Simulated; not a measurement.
# AlF2H3OS: the cost of one run

All numbers below are computed with an electronic-structure code (UKS PBE0-D4/def2-SVP).

## 1. Starting point

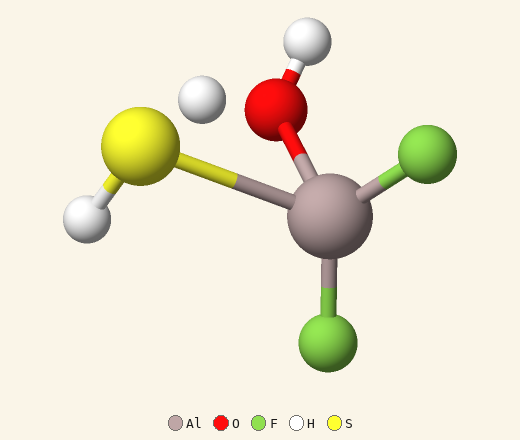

Start, viewed from a chosen angle; aluminium light grey, oxygen red, fluorine green, hydrogen white, sulfur yellow.

Coordinates:

```xyz
8

Al   -0.7341    0.7750   -0.3029
O     1.3707    0.2094   -0.3418
F    -1.2731    0.7270   -1.8531
F    -1.0440    1.9451    0.8031
H     0.8118   -0.8449    0.1030
S    -0.6566   -1.6386    0.7580
H     1.8676    0.0161   -1.1363
H    -0.3421   -1.1892    1.9701
```

## 2. Pulling towards end A

Springs on the bonds that form and break draw the guess towards this end; the thresholds are loose.

Contents of input.yaml:

```yaml
crystal:
  periodic: [false, false, false]
  atoms:
    - { symbol: Al, position_ang: [-0.7341, 0.775, -0.3029] }
    - { symbol: O, position_ang: [1.3707, 0.2094, -0.3418] }
    - { symbol: F, position_ang: [-1.2731, 0.727, -1.8531] }
    - { symbol: F, position_ang: [-1.044, 1.9451, 0.8031] }
    - { symbol: H, position_ang: [0.8118, -0.8449, 0.103] }
    - { symbol: S, position_ang: [-0.6566, -1.6386, 0.758] }
    - { symbol: H, position_ang: [1.8676, 0.0161, -1.1363] }
    - { symbol: H, position_ang: [-0.3421, -1.1892, 1.9701] }
magnetization:
  spin_polarized: true
basis:
  gaussian: { orbitals: def2-SVP }
hamiltonian:
  xc: pbe0
  dispersion: d4
relax:
  f_tol: 0.15
  max_steps: 25
  restrain:
    - { distance: [0, 5], at: 3.56, k: 30.0 }
    - { distance: [4, 1], at: 2.27, k: 30.0 }
    - { distance: [0, 1], at: 1.87, k: 30.0 }
    - { distance: [4, 5], at: 1.36, k: 30.0 }
```

The run is started by

```bash
$ dft run input.yaml --threads 2 --pin off --max-ram 3072MiB --backend cpu --events-out ev --progress --plain --runs-dir out
```

Q: Estimate wall time and peak memory on 2 threads of Intel Xeon 6975P-C (Granite Rapids), shared host.

About 30 s, with a peak of 0.29 GiB.
